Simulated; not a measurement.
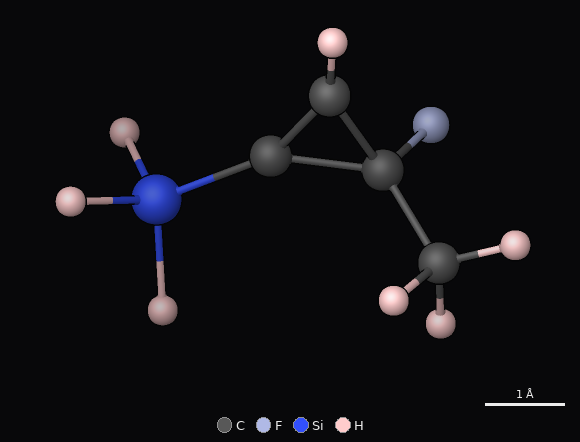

This is the input geometry for a relaxation of C₄H₇FSi (coarse preliminary run). A ball-and-stick model, seen at a tilt.

The start comes from a force field.

Theory: RKS PBE-D4/def2-SVP.

The input:
```yaml
crystal:
  periodic: [false, false, false]
  atoms:
    - {symbol: C, position_ang: [0.543500, -0.313000, 1.781000]}
    - {symbol: C, position_ang: [0.749600, -0.541700, 0.326500]}
    - {symbol: F, position_ang: [1.085100, -1.839500, -0.001400]}
    - {symbol: C, position_ang: [1.380700, 0.494100, -0.512600]}
    - {symbol: C, position_ang: [0.058500, 0.179700, -0.716000]}
    - {symbol: Si, position_ang: [-1.452600, 0.345700, -1.475000]}
    - {symbol: H, position_ang: [1.415800, -0.495200, 2.362200]}
    - {symbol: H, position_ang: [-0.277800, -0.891500, 2.123600]}
    - {symbol: H, position_ang: [0.221600, 0.790600, 2.009800]}
    - {symbol: H, position_ang: [2.168000, 1.048600, -0.748900]}
    - {symbol: H, position_ang: [-1.726400, 1.728300, -1.878300]}
    - {symbol: H, position_ang: [-1.530700, -0.511700, -2.670200]}
    - {symbol: H, position_ang: [-2.614800, -0.029200, -0.585800]}
basis:
  gaussian: {orbitals: def2-SVP}
hamiltonian: {xc: pbe, dispersion: d4}
relax: {f_tol: 0.03, max_steps: 200}
```

Run as
```bash
dft run in.yaml --threads 4 --pin off --events-out ev --progress --plain --max-ram 10444MiB
```

Predict the outcome.

Answer. H11 moves most after the best rigid fit: 0.72 Å. By element the largest moves are H 0.72 Å, F 0.21 Å, C 0.19 Å, Si 0.17 Å. Near-neighbour distances that change, for instance: C5–Si6 1.699 → 1.860 Å, C4–H10 0.992 → 1.098 Å, C1–H9 1.172 → 1.106 Å, C2–C5 1.444 → 1.503 Å. Bond angles that change, for instance: C1–C2–C4 120.5° → 126.6°, H11–Si6–H13 104.6° → 109.9°, C1–C2–F3 114.3° → 109.1°. Among other motions, torsion angles change about C5–Si6 by about 30°. Over 13 geometry steps the energy falls by 92.2 kJ/mol. The largest force component goes from 6.2 to 0.019 eV/Å. Cost: 19 s on 4 threads of Intel Xeon @ 2.60GHz, on a shared host.

The structure at the end:

```xyz
13

C     0.5666   -0.4405    1.8546
C     0.8329   -0.4658    0.3687
F     1.2745   -1.7432    0.0034
C     1.2986    0.6557   -0.4563
C     0.0395    0.2811   -0.6671
Si   -1.5741    0.4062   -1.5832
H     1.4917   -0.6789    2.4185
H    -0.1951   -1.2011    2.1228
H     0.2032    0.5544    2.1745
H     2.1252    1.3177   -0.7459
H    -1.5445    1.5560   -2.5518
H    -1.8088   -0.8760   -2.3314
H    -2.6891    0.5995   -0.5919
```

After the run, drawn alike:

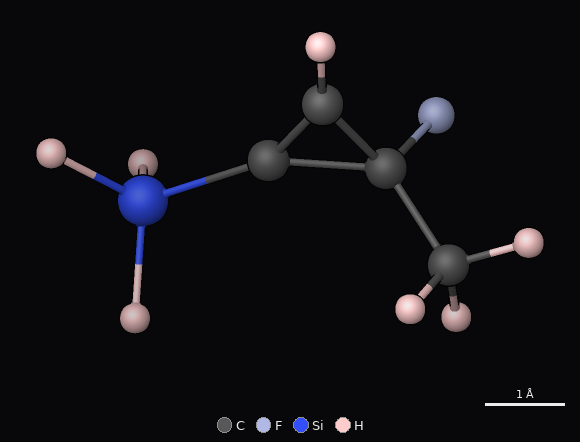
